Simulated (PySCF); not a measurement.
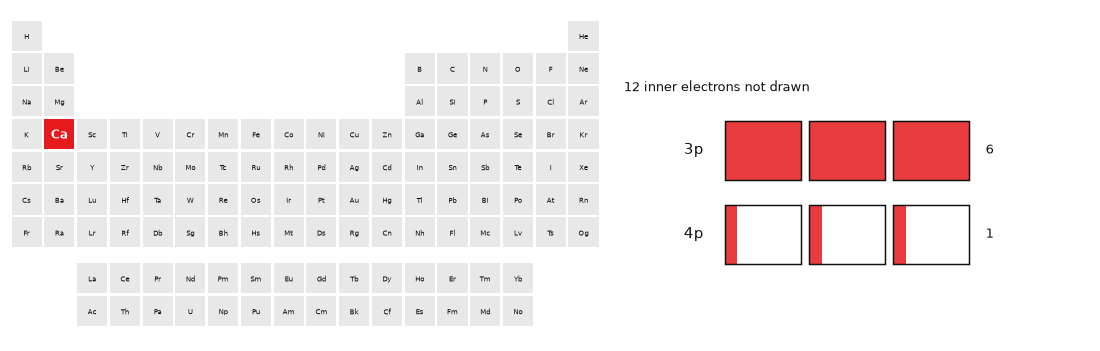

**Figure 1.** Left, the place of calcium in the periodic table; right, the outer shells of the nominal configuration: a box for each of the 2l + 1 orbitals, shaded by the share of the shell that is filled, with the electron count at the right.

## Run report: Ca⁺, atomic calculation

System: Ca⁺, configuration 1s2 2s2 2p6 3s2 3p6 4p1, multiplicity 2.
Method: unrestricted r2SCAN, aug-cc-pwCVTZ-X2C, spin-free X2C-1e, Gaussian nucleus (PySCF).

## The program's output (extracts)
```
damping factor = 0
level_shift factor = 0
DIIS = <class 'pyscf.scf.diis.CDIIS'>
diis_start_cycle = 1
diis_space = 10
diis_damp = 0
SCF conv_tol = 1e-09
SCF conv_tol_grad = None
number electrons alpha = 10  beta = 9
XC functionals = R2SCAN
    J. W. Furness, A. D. Kaplan, J. Ning, J. P. Perdew, and J. Sun.,  J. Phys. Chem. Lett. 11, 8208-8215 (2020)
    J. W. Furness, A. D. Kaplan, J. Ning, J. P. Perdew, and J. Sun.,  J. Phys. Chem. Lett. 11, 9248-9248 (2020)
    J. W. Furness, A. D. Kaplan, J. Ning, J. P. Perdew, and J. Sun.,  J. Phys. Chem. Lett. 11, 8208-8215 (2020)
    J. W. Furness, A. D. Kaplan, J. Ning, J. P. Perdew, and J. Sun.,  J. Phys. Chem. Lett. 11, 9248-9248 (2020)
cycle= 1 E= -680.095190642679  delta_E= -0.00375  |g|= 0.0131  |ddm|= 0.222
cycle= 2 E= -680.095267455237  delta_E= -7.68e-05  |g|= 0.00292  |ddm|= 0.0524
cycle= 3 E= -680.095271793742  delta_E= -4.34e-06  |g|= 0.00124  |ddm|= 0.0133
cycle= 4 E= -680.09527224602  delta_E= -4.52e-07  |g|= 0.000147  |ddm|= 0.0026
cycle= 5 E= -680.095272281441  delta_E= -3.54e-08  |g|= 3.93e-06  |ddm|= 0.00199
cycle= 6 E= -680.095272281454  delta_E= -1.33e-11  |g|= 3.55e-07  |ddm|= 2.78e-05
converged SCF energy = -680.095272281454  <S^2> = 0.75006493  2S+1 = 2.0000649
```

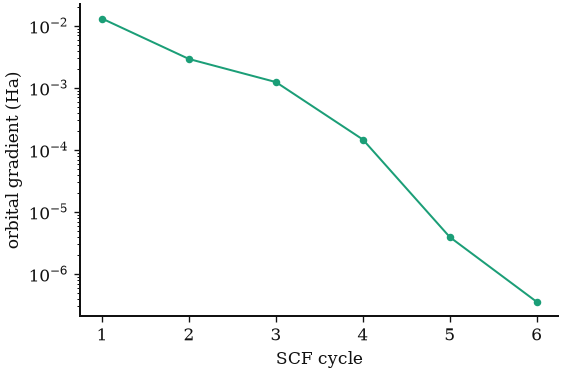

**Figure 2.** Convergence: orbital gradient against the SCF cycle. The residual falls at every step. It goes from 0.013 to 3.6×10⁻⁷ in 6 steps.

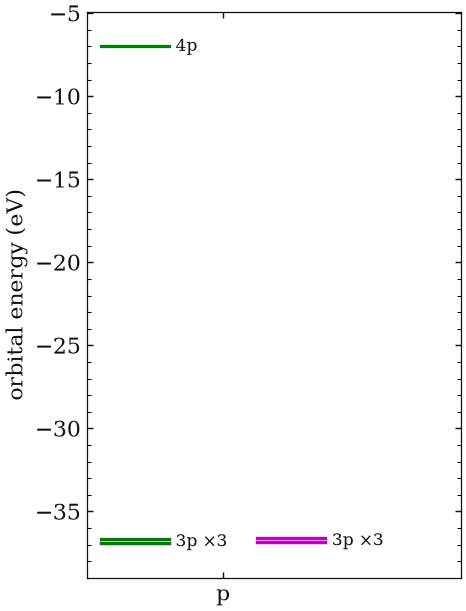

**Figure 3.** Orbital energies of the mean field, from the top down to −36.9 eV, by angular momentum, α spin at the left of each column and β at the right; ×n counts the orbitals under one label. Empty levels that the record names by l alone aren't drawn. The highest filled orbital is 4p α at −7.00 eV, the lowest empty one s α at −9.45 eV.

## Input file
```python
from pyscf import gto, scf, dft, mp, cc
import basis_set_exchange as bse
mol = gto.M(atom="Ca 0 0 0", charge=1, spin=1, symmetry="D2h",
            basis=gto.basis.parse(bse.get_basis("aug-cc-pwCVTZ-X2C", elements=["Ca"], fmt="nwchem")),
            nucmod="G")
mf = dft.UKS(mol, xc="R2SCAN").sfx2c1e()
mf.irrep_nelec = {'Ag': (3, 3), 'B1u': (2, 2), 'B2u': (3, 2), 'B3u': (2, 2)}
mf.kernel()
```

The script is an equivalent of what the driver set up; the driver started from orbitals of its own, so the log can be shorter than this script's would be, and it computed the properties (radii, ⟨L²⟩, response) afterwards. It held the occupations shell by shell, which the script's counts by irreducible representation don't always enforce.

## Results in brief

| quantity | value |
| --- | --- |
| outcome | converged |
| total energy | −680.095272 hartree |
| ⟨S²⟩ | 0.750 |
| ⟨L²⟩ | 2.02 |
| SCF iterations | 6 |
| hardware | 1 CPU thread, shared host |
| CPU time | 0.75 s (integrals apart) |

## Remarks

The driver held the occupations shell by shell, and empty s and d levels lie below the filled 4p. This is not the ground configuration of the species.
